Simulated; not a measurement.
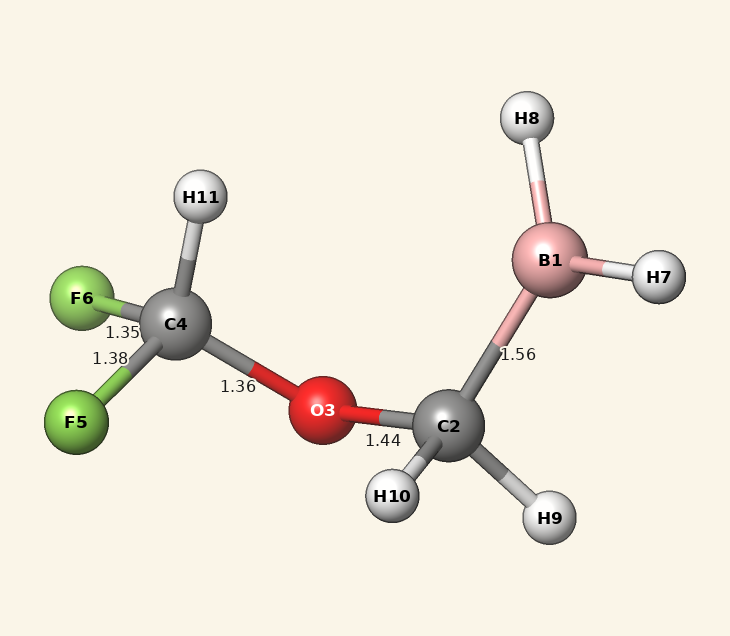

The numbers beside the sticks are distances in Å. Sticks don't show bond order. The computed structure is the end point of a PBE-D4/def2-SVP optimisation. No frequency run is at hand to confirm it as a minimum.

Q: Which of the marked bonds are single, double, triple or aromatic?

A: B1–C2 single; C2–O3 single; O3–C4 single; C4–F5 single; C4–F6 single.

Q: Give the structure as SMILES.

A: BCOC(F)F

A run of the calculation behind this (11 atoms in its input) took 14 s of wall time on 4 threads of Arm Neoverse V2. The host was shared, and the program was a development build.
